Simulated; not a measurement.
# C3H5O2 (SMILES CCC(=O)[O-]) (charge −1): what the fields show

Input file:

```
crystal:
  periodic: [false, false, false]
  atoms:
    - {symbol: C, position_ang: [-0.807863, -0.797432, 0.360285]}
    - {symbol: C, position_ang: [0.392585, 0.129083, 0.403229]}
    - {symbol: C, position_ang: [0.660926, 0.925740, -0.905162]}
    - {symbol: O, position_ang: [-0.123476, 0.720427, -1.855111]}
    - {symbol: O, position_ang: [1.646635, 1.691460, -0.854499]}
    - {symbol: H, position_ang: [-1.720010, -0.236437, 0.142881]}
    - {symbol: H, position_ang: [-0.699419, -1.530727, -0.442447]}
    - {symbol: H, position_ang: [-0.946135, -1.334651, 1.308203]}
    - {symbol: H, position_ang: [0.289300, 0.863109, 1.211130]}
    - {symbol: H, position_ang: [1.307457, -0.430562, 0.631489]}
basis:
  gaussian: {orbitals: "def2-TZVPPD.json"}
total_charge: -1
hamiltonian: {xc: pbe0, dispersion: d4}
output: {orbitals: {seedname: orbitals}}
```

Launched as:

```sh
dft run in.yaml --threads 2 --pin off --events-out ev --progress --plain --max-ram 22528MiB --backend cuda --devices 0, --max-vram 18GiB
```

Geometry: PBE0-D4/def2-TZVPD.

Theory: RKS PBE0-D4/def2-TZVPPD.

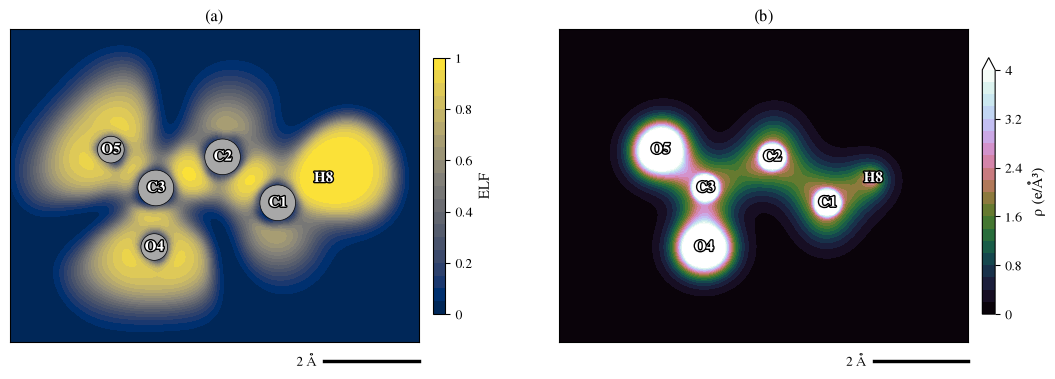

Figure 1. (a) electron localisation function; (b) electron density on the plane of atoms C2, C3 and O5. Grey discs cover the atomic cores in the ELF map.

What do the fields say about this system?

- The section cuts through C, O and H sites.
- C–O (1.25 Å): ρ at the midpoint is about 3.1 e/Å³; the ELF peaks at about 0.85 between the atoms: a polar covalent bond.
- C–C (1.52 Å): the density is about 1.7 e/Å³ at the midpoint; the ELF peaks at about 0.95 between the atoms: a shared electron pair.
- C–H (1.10 Å): ρ is about 1.9 e/Å³ halfway; the ELF climbs to about 1 towards the hydrogen, as it does in any bond to H: a covalent bond by its length.
- The ELF also peaks beside O4 and O5, away from the bonds: lone-pair regions.

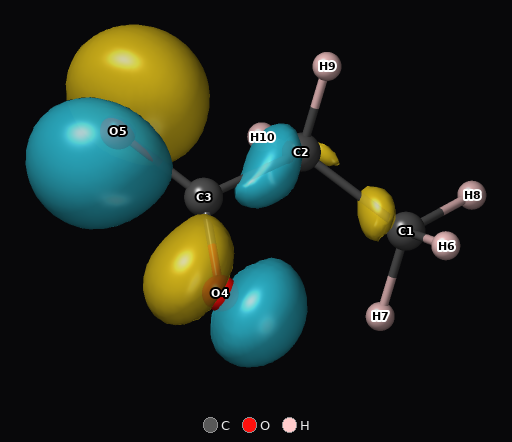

Figure 2. The HOMO at ±0.15 Å⁻³ᐟ² (yellow and cyan are the two phases), seen at a tilt.

What is the character of this orbital?

By Hirshfeld shares it lies mainly on O5 (about 65 %), O4 (about 20 %) and C3 (about 10 %). Its energy is −1.29 eV.

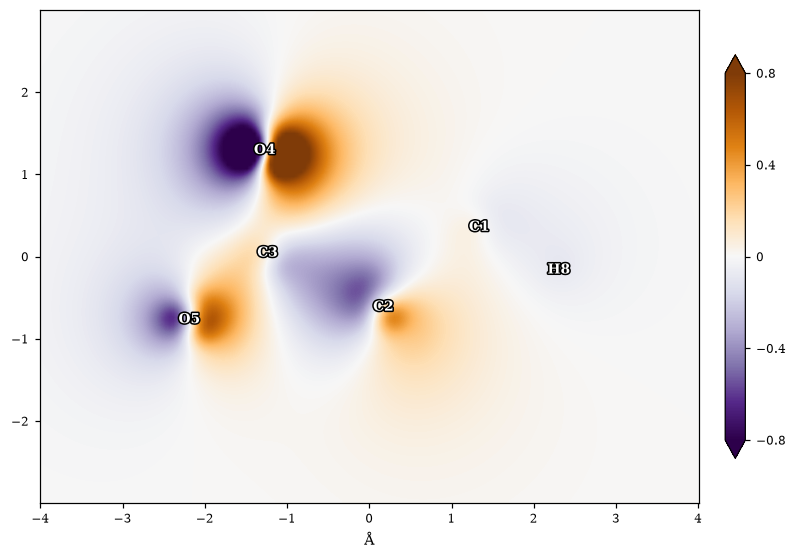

Figure 3. The HOMO−1 on the plane of atoms C1, C2 and C3 (values in Å⁻³ᐟ²; the overall sign is arbitrary).

Where does this orbital lie, and at what energy?

By Hirshfeld shares it lies mainly on O4 (about 60 %), C2 (about 15 %), O5 (about 10 %) and C3 (about 10 %). Its energy is −1.40 eV.
